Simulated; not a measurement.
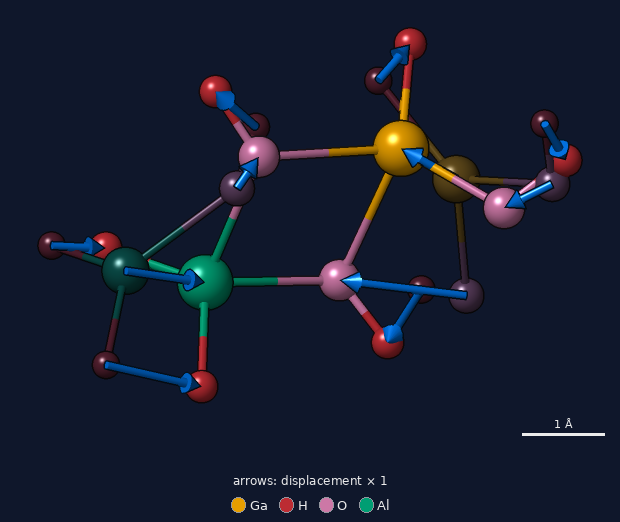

A relaxation of GaAlH₆O₃. The starting structure is drawn faded, the final one solid; blue arrows show the displacements, at their true length. The two geometries are superimposed by the best rigid fit.

A ball-and-stick model, seen from a free direction.

The run was meant to prepare an end point of a later path (reaction) calculation, from a guessed geometry; whether the relaxed structure still is that end point isn't judged here.

These are results of RKS PBE-D4/def2-SVP, not measurements. (no spin polarisation; force threshold 0.03 eV/Å; at most 50 steps)

Q: What did the optimiser do to the structure, and how much energy did it gain?

A: The largest move after the best rigid fit is that of an O atom, 1.65 Å. By element the largest moves are O 1.65 Å, H 1.57 Å, Al 1.18 Å, Ga 0.82 Å. Among the contacts that change: Al–O 4.679 → 1.886 Å, Al–Ga 4.343 → 2.929 Å, Ga–O 2.981 → 1.982 Å, Ga–O 1.797 → 1.972 Å. New bonds form, among them: Al–O (4.68 → 1.89 Å), Ga–O (2.98 → 1.98 Å). Among the angles between lasting bonds that change: O–Ga–O 112.0° → 100.3°, O–Al–H 118.2° → 108.2°, H–Ga–O 123.6° → 118.3°. The energy falls by 2.259 eV in 20 accepted moves (23 points after the start). The largest force component goes from 0.7 to 0.0099 eV/Å. The line search rejected the trial steps at points 11, 19, 21 of the run, counted from 0. The run took 38 s on 4 threads of Arm Neoverse V2, on a shared host, peak memory 0.18 GiB.
